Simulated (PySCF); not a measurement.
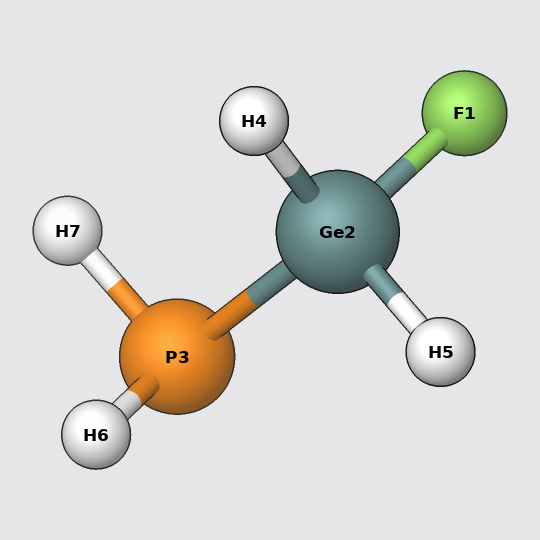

The geometry was computed by an optimisation with PBE0-D3(BJ)/def2-SVP. No frequency run is at hand to confirm it as a minimum. Level of theory: delta-SCF UKS HF, pcX-2 on the ionised atom, pcseg-1 elsewhere, spin-free X2C (PySCF 2.14.0).

Give the core-electron binding energies (to vacuum; p and d levels without spin–orbit splitting) of F1 1s, P3 1s, P3 2p.

| atom | level | binding energy (eV) |
| --- | --- | --- |
| F1 | 1s | 690.3 |
| P3 | 1s | 2151.4 |
| P3 | 2p | 136.7 |

Run time: the PySCF run behind this (7 atoms in its input) took 6.1 s of wall time on one thread of Arm Neoverse V2, with a peak memory of 0.5 GiB. The host was shared with other jobs, which can slow a run.
